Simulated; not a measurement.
# Dielectric response of KF (001) films, part 3 of 6

How well do thin rocksalt KF (001) films screen a perpendicular field?

Plane-wave DFT, PBE, built-in PAW (the session's first sound run).

So far. Step 8 (Relaxing in the field, 6 atoms, field -0.05 V/Å): The dipole is -0.0312 e·Å, and the gap on the mesh 5.144 eV. Step 9 (Response with the atoms relaxed, 6 atoms, units 3): The induced dipole is that of a conductor 7.89 Å thick.

## Step 10: Relaxation, 10 atoms, units 5

This step: plane-wave DFT, PBE, built-in PAW.

System of this step: KF (001), 5 units. The cell holds 10 atoms: 5 K and 5 F. Cell: a = 3.783 Å, b = 3.783 Å, c = 28.700 Å, α = 90.0°, β = 90.0°, γ = 90.0°. It derives from KF (rocksalt KF). Vacuum lies along c.

The next thickness, treated alike, so that differences show the interior and the faces cancel.

input.yaml reads:

```yaml
crystal:
  lattice:
    - [3.78302128, 0.0, 0.0]
    - [0.0, 3.78302128, 0.0]
    - [0.0, 0.0, 28.7]
  atoms:
    - { symbol: K, position: [0.5, 0.5, 0.3135888502] }
    - { symbol: F, position: [0.0, 0.0, 0.3135888502] }
    - { symbol: K, position: [0.0, 0.0, 0.4067944251] }
    - { symbol: F, position: [0.5, 0.5, 0.4067944251] }
    - { symbol: K, position: [0.5, 0.5, 0.5] }
    - { symbol: F, position: [0.0, 0.0, 0.5] }
    - { symbol: K, position: [0.0, 0.0, 0.5932055749] }
    - { symbol: F, position: [0.5, 0.5, 0.5932055749] }
    - { symbol: K, position: [0.5, 0.5, 0.6864111498] }
    - { symbol: F, position: [0.0, 0.0, 0.6864111498] }
kpoints:
  mp_grid: { grid: [8, 8, 1] }
hamiltonian:
  xc: pbe
scf:
  occupations: { method: fixed }
  convergence: { dr2_threshold: 1.0e-09 }
efield:
  axis: 3
  dipole_correction: true
  ramp_position: 0.97
  ramp_width: 0.06
relax:
  f_tol: 0.003
  max_steps: 100
output:
  write_potential: true
  write_density: true
  volumetric_format: npy
```

Started as:

```
$ dft run input.yaml --threads 4 --pin off --max-ram 8192MiB --backend cpu --events-out ev --progress --plain --runs-dir out
```

Numbers of over 12 decimals in the logs are rounded to 6 here.

The program printed:

```text
[...]
Crystal: 10 atoms, lattice volume = 410.733 Å³
Basis set: ecut = 420 eV, 7983 PW (Γ), exchange–correlation on 54×54×384 points (8 copies of the dense FFT grid, shifted against one another)
Bands: 50, of which v1, the nominal top of the filled ones, is band 40 counted from 1 (39 counted from 0)
Symmetry: 8 space group operations
k-points: 15 of 64
[...]
- { symbol: K, position: [-2.5919035702477896e-18, 0, 0.405036] }
    - { symbol: F, position: [0.5, 0.5, 0.404623] }
    - { symbol: K, position: [0.5, 0.5, 0.500000] }
    - { symbol: F, position: [0, 0, 0.500000] }
    - { symbol: K, position: [2.591904861031317e-18, 0, 0.594964] }
    - { symbol: F, position: [0.5, 0.5, 0.595377] }
    - { symbol: K, position: [0.5, 0.5, 0.689578] }
    - { symbol: F, position: [3.3589187482156005e-18, 0, 0.688690] }
[key lines of the parts left out:]
SCF converged after 7 iterations
Free energy (F): -11743.696164 eV
Fermi energy:    -2.450743 eV
Dipole field:    D = 0.000000 V/Å  (p = 0.000000 e·Å, saw-weighted, corrected)
Work function:   Φ+ = 5.9770 eV   Φ− = 5.9770 eV
```

Run time: 24 s. Hardware: 4 threads of Arm Neoverse V1, shared host; peak memory 0.82 GiB; 95 s of CPU time.

The steps of the relaxation:

| step | energy less that of the first step (eV) | largest force component (eV/Å) |
| --- | --- | --- |
| 1 | 0.0000 | 0.0815 |
| 2 | -0.0005 | 0.1275 |
| 3 | -0.0089 | 0.0100 |
| 4 | -0.0090 | 0.0012 |

The run keeps the 8 symmetry operations that it works with, so distortions that break them were not tested.

The atoms that moved most (Å):

| atom | dx | dy | dz | length |
| --- | --- | --- | --- | --- |
| K9 | 0.000 | 0.000 | 0.091 | 0.091 |
| K1 | 0.000 | 0.000 | -0.091 | 0.091 |
| F10 | 0.000 | 0.000 | 0.065 | 0.065 |
| F2 | 0.000 | 0.000 | -0.065 | 0.065 |
| F4 | 0.000 | 0.000 | -0.062 | 0.062 |
| F8 | 0.000 | 0.000 | 0.062 | 0.062 |
| K7 | 0.000 | 0.000 | 0.050 | 0.050 |
| K3 | 0.000 | 0.000 | -0.050 | 0.050 |

The relaxation took 4 steps and lowered the energy by 0.0090 eV; the largest force on the free atoms ends at 0.0012 eV/Å.

The gap is 5.23 eV, with the valence edge 5.98 eV and the conduction edge 0.75 eV under the upper vacuum level.

## Step 11: Single point on the relaxed film, 10 atoms, units 5

The next thickness, treated alike, so that differences show the interior and the faces cancel.

input.yaml, the sections that differ from step 10:

```yaml
crystal:
  lattice:
    - [3.78302128, 0.0, 0.0]
    - [0.0, 3.78302128, 0.0]
    - [0.0, 0.0, 28.7]
  atoms:
    - { symbol: K, position: [0.5, 0.5, 0.3104215545] }
    - { symbol: F, position: [0.0, 0.0, 0.3113100403] }
    - { symbol: K, position: [0.0, 0.0, 0.4050359855] }
    - { symbol: F, position: [0.5, 0.5, 0.4046228992] }
    - { symbol: K, position: [0.5, 0.5, 0.4999999996] }
    - { symbol: F, position: [0.0, 0.0, 0.4999999972] }
    - { symbol: K, position: [0.0, 0.0, 0.5949640153] }
    - { symbol: F, position: [0.5, 0.5, 0.5953770973] }
    - { symbol: K, position: [0.5, 0.5, 0.6895784512] }
    - { symbol: F, position: [0.0, 0.0, 0.6886899598] }
output:
  eigenvalues: true
  write_potential: true
  write_density: true
  volumetric_format: npy
  elf: true
# kpoints, hamiltonian, scf, efield: as in step 10
# relax: removed
```

The program printed:

```text
[...]
Crystal: 10 atoms, lattice volume = 410.733 Å³
Basis set: ecut = 420 eV, 7983 PW (Γ)
Bands: 50, of which v1, the nominal top of the filled ones, is band 40 counted from 1 (39 counted from 0)
Symmetry: 8 space group operations
k-points: 15 of 64
[...]
k-point 1: bands = [... 36 lower, -2.5442, -2.5352, -2.4960, -2.4955, 2.9599, 2.9961, 3.8303, 4.1997, ... 6 higher]
  k-point 2: bands = [... 36 lower, -2.6414, -2.6017, -2.6014, -2.5977, 3.4780, 3.5050, 4.3657, 4.8426, ... 6 higher]
  k-point 14: bands = [... 36 lower, -2.5662, -2.5622, -2.5622, -2.5351, 5.7168, 5.7168, 6.1320, 6.1320, ... 6 higher]
[key lines of the parts left out:]
SCF converged after 8 iterations
Free energy (F): -11743.696456 eV
Fermi energy:    -2.450957 eV
Dipole field:    D = 0.000000 V/Å  (p = 0.000001 e·Å, saw-weighted, corrected)
Work function:   Φ+ = 5.9768 eV   Φ− = 5.9768 eV
```

It took 9.2 s on 4 threads; peak memory 0.88 GiB; 36 s of CPU time.

The gap is 5.23 eV, with the valence edge 5.98 eV and the conduction edge 0.75 eV under the upper vacuum level.

## Step 12: Single point, 10 atoms, units 5, field 0.05 V/Å

input.yaml, as its differences from that of step 11:

```diff
@@ -22,3 +22,3 @@
   occupations: { method: fixed }
-  convergence: { dr2_threshold: 1.0e-09 }
+  convergence: { dr2_threshold: 1.0e-10 }
 efield:
@@ -28,4 +28,4 @@
   ramp_width: 0.06
+  amplitude: 0.05
 output:
-  eigenvalues: true
   write_potential: true
@@ -33,2 +33 @@
   volumetric_format: npy
-  elf: true
```

The program printed:

```text
[...]
Crystal: 10 atoms, lattice volume = 410.733 Å³
Basis set: ecut = 420 eV, 7983 PW (Γ)
Bands: 50, of which v1, the nominal top of the filled ones, is band 40 counted from 1 (39 counted from 0)
Symmetry: 8 space group operations
k-points: 15 of 64
[...]
k-point 0: bands = [... 36 lower, -2.5603, -2.4966, -2.3152, -2.3152, 2.5680, 3.0124, 3.5296, 3.9452, ... 6 higher]
  k-point 1: bands = [... 36 lower, -2.6046, -2.4943, -2.4061, -2.3596, 2.7472, 3.1994, 3.7187, 4.1800, ... 6 higher]
  k-point 2: bands = [... 36 lower, -2.7101, -2.6078, -2.4933, -2.4652, 3.2553, 3.7197, 4.2465, 4.8315, ... 6 higher]
  k-point 14: bands = [... 36 lower, -2.6633, -2.4315, -2.4315, -2.4239, 5.6994, 5.6994, 6.1334, 6.1334, ... 6 higher]
[key lines of the parts left out:]
SCF converged after 12 iterations
Free energy (F): -11743.697137 eV
Fermi energy:    -2.315200 eV
Dipole field:    D = 0.012007 V/Å  (p = 0.027253 e·Å, saw-weighted, corrected)
```

It took 11 s on 4 threads; peak memory 0.86 GiB; 44 s of CPU time.

The dipole is 0.0273 e·Å, and the gap on the mesh 4.883 eV.

## Step 13: Atoms held, 10 atoms, units 5, field -0.05 V/Å

input.yaml, as its differences from that of step 12:

```diff
@@ -28,3 +28,3 @@
   ramp_width: 0.06
-  amplitude: 0.05
+  amplitude: -0.05
 output:
```

The program printed:

```text
[...]
Crystal: 10 atoms, lattice volume = 410.733 Å³
Basis set: ecut = 420 eV, 7983 PW (Γ)
Bands: 50, of which v1, the nominal top of the filled ones, is band 40 counted from 1 (39 counted from 0)
Symmetry: 8 space group operations
k-points: 15 of 64
[...]
k-point 0: bands = [... 36 lower, -2.5603, -2.4966, -2.3152, -2.3152, 2.5680, 3.0124, 3.5297, 3.9452, ... 6 higher]
  k-point 1: bands = [... 36 lower, -2.6046, -2.4943, -2.4061, -2.3596, 2.7472, 3.1994, 3.7187, 4.1800, ... 6 higher]
  k-point 2: bands = [... 36 lower, -2.7101, -2.6078, -2.4933, -2.4652, 3.2553, 3.7197, 4.2465, 4.8315, ... 6 higher]
  k-point 14: bands = [... 36 lower, -2.6633, -2.4315, -2.4315, -2.4239, 5.6994, 5.6994, 6.1334, 6.1334, ... 6 higher]
[key lines of the parts left out:]
SCF converged after 12 iterations
Free energy (F): -11743.697137 eV
Fermi energy:    -2.315199 eV
Dipole field:    D = -0.012006 V/Å  (p = -0.027253 e·Å, saw-weighted, corrected)
```

Wall time 11 s (4 threads); peak memory 0.86 GiB; 44 s of CPU time.

The dipole is -0.0273 e·Å, and the gap on the mesh 4.883 eV.

## Step 14: Response with the atoms held, 10 atoms, units 5

This step: plane-wave DFT, PBE, built-in PAW; response to a field along the normal, atoms held.

Local field over the applied field, running mean. From the potentials at -0.05 and 0.05 V/Å; running mean over 2.675 Å, taken twice. Local field over applied field against z:

| z (Å) | local field over applied field |
| --- | --- |
| 5 | 0.993 |
| 6 | 0.953 |
| 7 | 0.827 |
| 8 | 0.655 |
| 9 | 0.532 |
| 10 | 0.499 |
| 11 | 0.501 |
| 12 | 0.506 |
| 13 | 0.509 |
| 14 | 0.509 |
| 15 | 0.509 |
| 16 | 0.508 |
| 17 | 0.504 |
| 18 | 0.499 |
| 19 | 0.502 |
| 20 | 0.559 |
| 21 | 0.705 |
| 22 | 0.873 |
| 23 | 0.972 |
| 24 | 0.996 |

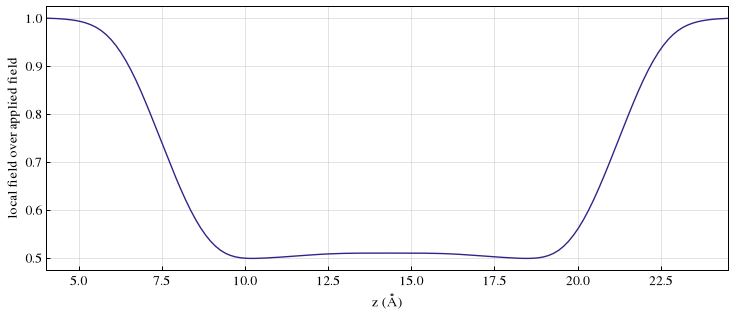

Local field over applied field against z.

The induced dipole is that of a conductor 6.89 Å thick.

## Step 15: Relaxing in the field, 10 atoms, units 5, field 0.05 V/Å

This step: plane-wave DFT, PBE, built-in PAW.

The same pair of relaxations in the field for this thickness.

input.yaml, as its differences from that of step 13:

```diff
@@ -28,3 +28,6 @@
   ramp_width: 0.06
-  amplitude: -0.05
+  amplitude: 0.05
+relax:
+  f_tol: 0.0006
+  max_steps: 70
 output:
```

The program printed:

```text
[...]
Crystal: 10 atoms, lattice volume = 410.733 Å³
Basis set: ecut = 420 eV, 7983 PW (Γ), exchange–correlation on 54×54×384 points (8 copies of the dense FFT grid, shifted against one another)
Bands: 50, of which v1, the nominal top of the filled ones, is band 40 counted from 1 (39 counted from 0)
Symmetry: 8 space group operations
k-points: 15 of 64
[...]
- { symbol: K, position: [1.1884166060984876e-19, 0.0, 0.405117] }
    - { symbol: F, position: [0.5, 0.5, 0.404512] }
    - { symbol: K, position: [0.5, 0.5, 0.500135] }
    - { symbol: F, position: [-1.980093249423968e-19, 0.0, 0.499866] }
    - { symbol: K, position: [1.7416094087497798e-19, 0.0, 0.595082] }
    - { symbol: F, position: [0.5, 0.5, 0.595289] }
    - { symbol: K, position: [0.5, 0.5, 0.689809] }
    - { symbol: F, position: [-1.8494701982899072e-19, 0.0, 0.688564] }
[key lines of the parts left out:]
SCF converged after 6 iterations
Free energy (F): -11743.697407 eV
Fermi energy:    -2.420974 eV
Dipole field:    D = 0.021857 V/Å  (p = 0.049613 e·Å, saw-weighted, corrected)
```

Run time: 27 s. Hardware: 4 threads; peak memory 0.8 GiB.

Relaxation path:

| step | energy less that of the first step (eV) | largest force component (eV/Å) |
| --- | --- | --- |
| 1 | 0.0000 | 0.0295 |
| 2 | 0.0010 | 0.0546 |
| 3 | -0.0006 | 0.0013 |
| 4 | -0.0006 | 0.0004 |

Relaxation step 2 was tried and not accepted.

Forces are held to the 8 operations that the run works with; a distortion that breaks them can't arise in this run.

The relaxed structure:

```xyz
10
Lattice="3.7830 0.0000 0.0000 0.0000 3.7830 0.0000 0.0000 0.0000 28.7000" Properties=species:S:1:pos:R:3
K     1.8915    1.8915    8.9128
F     0.0000    0.0000    8.9279
K     0.0000    0.0000   11.6268
F     1.8915    1.8915   11.6095
K     1.8915    1.8915   14.3539
F     0.0000    0.0000   14.3461
K     0.0000    0.0000   17.0789
F     1.8915    1.8915   17.0848
K     1.8915    1.8915   19.7975
F     0.0000    0.0000   19.7618
```

The relaxation took 4 steps and lowered the energy by 5.6e-4 eV; the largest force on the free atoms ends at 4.2e-4 eV/Å.

The dipole is 0.0496 e·Å, and the gap on the mesh 5.122 eV.

## Step 16: Relaxing in the field, 10 atoms, units 5, field -0.05 V/Å

The opposite sign, again from the field-free geometry; the difference of the two cancels what relaxes without a field.

input.yaml, as its differences from that of step 15:

```diff
@@ -28,3 +28,3 @@
   ramp_width: 0.06
-  amplitude: 0.05
+  amplitude: -0.05
 relax:
```

The program printed:

```text
[...]
Crystal: 10 atoms, lattice volume = 410.733 Å³
Basis set: ecut = 420 eV, 7983 PW (Γ), exchange–correlation on 54×54×384 points (8 copies of the dense FFT grid, shifted against one another)
Bands: 50, of which v1, the nominal top of the filled ones, is band 40 counted from 1 (39 counted from 0)
Symmetry: 8 space group operations
k-points: 15 of 64
[...]
- { symbol: K, position: [-1.741663691308441e-19, 0.0, 0.404918] }
    - { symbol: F, position: [0.5, 0.5, 0.404711] }
    - { symbol: K, position: [0.5, 0.5, 0.499865] }
    - { symbol: F, position: [1.9801517798370272e-19, 0.0, 0.500134] }
    - { symbol: K, position: [-1.18840504179467e-19, 0.0, 0.594883] }
    - { symbol: F, position: [0.5, 0.5, 0.595488] }
    - { symbol: K, position: [0.5, 0.5, 0.689449] }
    - { symbol: F, position: [3.452392807975701e-19, 0.0, 0.688924] }
[key lines of the parts left out:]
SCF converged after 6 iterations
Free energy (F): -11743.697407 eV
Fermi energy:    -2.420974 eV
Dipole field:    D = -0.021857 V/Å  (p = -0.049613 e·Å, saw-weighted, corrected)
```

Elapsed: 27 s, on 4 threads; peak memory 0.79 GiB; 1.8 min of CPU time.

Relaxation path:

| step | energy less that of the first step (eV) | largest force component (eV/Å) |
| --- | --- | --- |
| 1 | 0.0000 | 0.0295 |
| 2 | 0.0010 | 0.0546 |
| 3 | -0.0006 | 0.0013 |
| 4 | -0.0006 | 0.0004 |

Relaxation step 2 was tried and not accepted.

The run keeps the 8 symmetry operations that it works with, so distortions that break them were not tested.

The relaxation took 4 steps and lowered the energy by 5.6e-4 eV; the largest force on the free atoms ends at 4.2e-4 eV/Å.

The dipole is -0.0496 e·Å, and the gap on the mesh 5.122 eV.

## Step 17: Response with the atoms relaxed, 10 atoms, units 5

This step: plane-wave DFT, PBE, built-in PAW; response to a field along the normal, atoms relaxed.

Local field over the applied field, running mean. From the potentials at -0.05 and 0.05 V/Å; running mean over 2.675 Å, taken twice. Table of local field over applied field by z:

| z (Å) | local field over applied field |
| --- | --- |
| 6 | 0.947 |
| 8 | 0.292 |
| 10 | 0.0462 |
| 12 | 0.189 |
| 14 | 0.113 |
| 16 | 0.169 |
| 18 | 0.117 |
| 20 | 0.0742 |
| 22 | 0.788 |
| 24 | 0.997 |

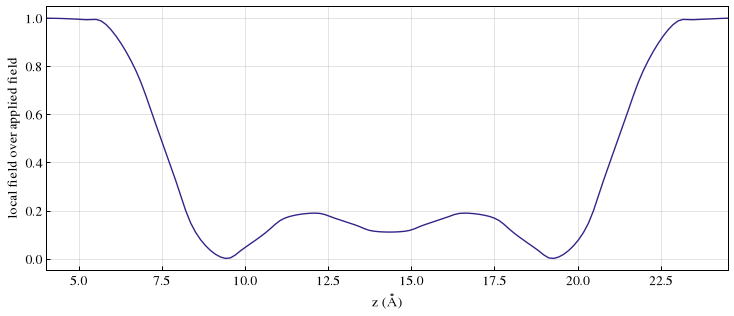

Local field over applied field against z.

The induced dipole is that of a conductor 12.55 Å thick.

## Step 18: Relaxation, 16 atoms, units 8

This step: plane-wave DFT, PBE, built-in PAW.

System of this step: KF (001), 8 units. The cell holds 16 atoms: 8 K and 8 F. Its edges and angles: a = 3.783 Å, b = 3.783 Å, c = 36.725 Å, α = 90.0°, β = 90.0°, γ = 90.0°. It derives from KF (rocksalt KF). Vacuum lies along c.

The next thickness, treated alike, so that differences show the interior and the faces cancel.

input.yaml reads:

```yaml
crystal:
  lattice:
    - [3.78302128, 0.0, 0.0]
    - [0.0, 3.78302128, 0.0]
    - [0.0, 0.0, 36.725]
  atoms:
    - { symbol: K, position: [0.5, 0.5, 0.2450646698] }
    - { symbol: F, position: [0.0, 0.0, 0.2450646698] }
    - { symbol: K, position: [0.0, 0.0, 0.3179033356] }
    - { symbol: F, position: [0.5, 0.5, 0.3179033356] }
    - { symbol: K, position: [0.5, 0.5, 0.3907420014] }
    - { symbol: F, position: [0.0, 0.0, 0.3907420014] }
    - { symbol: K, position: [0.0, 0.0, 0.4635806671] }
    - { symbol: F, position: [0.5, 0.5, 0.4635806671] }
    - { symbol: K, position: [0.5, 0.5, 0.5364193329] }
    - { symbol: F, position: [0.0, 0.0, 0.5364193329] }
    - { symbol: K, position: [0.0, 0.0, 0.6092579986] }
    - { symbol: F, position: [0.5, 0.5, 0.6092579986] }
    - { symbol: K, position: [0.5, 0.5, 0.6820966644] }
    - { symbol: F, position: [0.0, 0.0, 0.6820966644] }
    - { symbol: K, position: [0.0, 0.0, 0.7549353302] }
    - { symbol: F, position: [0.5, 0.5, 0.7549353302] }
kpoints:
  mp_grid: { grid: [8, 8, 1] }
hamiltonian:
  xc: pbe
scf:
  occupations: { method: fixed }
  convergence: { dr2_threshold: 1.0e-09 }
efield:
  axis: 3
  dipole_correction: true
  ramp_position: 0.97
  ramp_width: 0.06
relax:
  f_tol: 0.003
  max_steps: 100
output:
  write_potential: true
  write_density: true
  volumetric_format: npy
```

The program printed:

```text
[...]
Crystal: 16 atoms, lattice volume = 525.581 Å³
Basis set: ecut = 420 eV, 10211 PW (Γ), exchange–correlation on 54×54×500 points (8 copies of the dense FFT grid, shifted against one another)
Bands: 80, of which v1, the nominal top of the filled ones, is band 64 counted from 1 (63 counted from 0)
Symmetry: 8 space group operations
k-points: 15 of 64
[...]
- { symbol: F, position: [0.5, 0.5, 0.462834] }
    - { symbol: K, position: [0.5, 0.5, 0.537127] }
    - { symbol: F, position: [0, 0.0, 0.537166] }
    - { symbol: K, position: [0, 0.0, 0.611452] }
    - { symbol: F, position: [0.5, 0.5, 0.611350] }
    - { symbol: K, position: [0.5, 0.5, 0.685646] }
    - { symbol: F, position: [0, 0.0, 0.685987] }
    - { symbol: K, position: [0, 0.0, 0.759624] }
    - { symbol: F, position: [0.5, 0.5, 0.758925] }
[key lines of the parts left out:]
SCF converged after 7 iterations
Free energy (F): -18790.096203 eV
Fermi energy:    -1.563923 eV
Dipole field:    D = 0.000000 V/Å  (p = 0.000001 e·Å, saw-weighted, corrected)
Work function:   Φ+ = 5.9763 eV   Φ− = 5.9762 eV
```

Elapsed: 74 s, on 4 threads; peak memory 1.3 GiB.

The steps of the relaxation:

| step | energy less that of the first step (eV) | largest force component (eV/Å) |
| --- | --- | --- |
| 1 | 0.0000 | 0.0816 |
| 2 | -0.0057 | 0.1294 |
| 3 | -0.0172 | 0.0154 |
| 4 | -0.0176 | 0.0029 |
| 5 | -0.0176 | 0.0006 |

The run keeps the 8 symmetry operations that it works with, so distortions that break them were not tested.

The atoms that moved most (Å):

| atom | dx | dy | dz | length |
| --- | --- | --- | --- | --- |
| K15 | 0.000 | 0.000 | 0.172 | 0.172 |
| K1 | 0.000 | 0.000 | -0.172 | 0.172 |
| F16 | 0.000 | 0.000 | 0.147 | 0.147 |
| F2 | 0.000 | 0.000 | -0.147 | 0.147 |
| F14 | 0.000 | 0.000 | 0.143 | 0.143 |
| F4 | 0.000 | 0.000 | -0.143 | 0.143 |
| K13 | 0.000 | 0.000 | 0.130 | 0.130 |
| K3 | 0.000 | 0.000 | -0.130 | 0.130 |

Running mean over 2.675 Å of the planar mean; the ramp of the sawtooth is left out. The electron's electrostatic potential energy less the highest filled level by z:

| z (Å) | electron's electrostatic potential energy less the highest filled level (eV) |
| --- | --- |
| 5.0 | 5.98 |
| 7.5 | 3.61 |
| 10.0 | 1.36 |
| 12.5 | 1.37 |
| 15.0 | 1.29 |
| 17.5 | 1.25 |
| 20.0 | 1.23 |
| 22.5 | 1.22 |
| 25.0 | 1.24 |
| 27.5 | 1.27 |
| 30.0 | 5.75 |
| 32.5 | 5.98 |

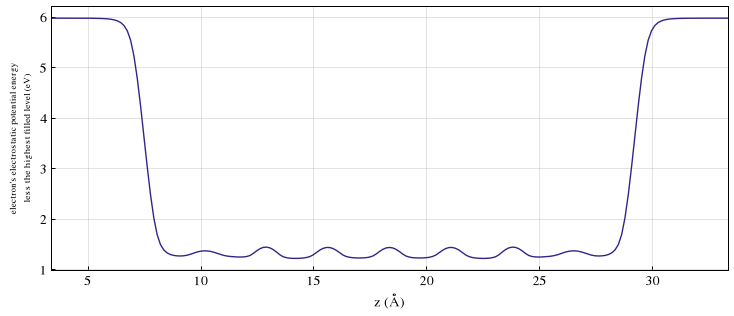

Electron's electrostatic potential energy less the highest filled level against z.

The relaxation took 5 steps and lowered the energy by 0.018 eV; the largest force on the free atoms ends at 6.0e-4 eV/Å.

The gap is 5.24 eV, with the valence edge 5.98 eV and the conduction edge 0.74 eV under the upper vacuum level.

(Part 3 of 6 ends here.)

[Logs are printed without paths, hosts, clocks, repeated set-up lines and the standing remarks that a program may print on its own settings, such as how far it seeks lower states.]

[Hosts, paths, dates, database ids (printed as entryN), source tags and the programs' standing remarks are cut or masked in the printed files.]

[Maps of the electrostatic potential energy from the program leave out the sawtooth potential of an applied field or a dipole correction, so their vacuum need not be flat; planar profiles and work functions include it.]
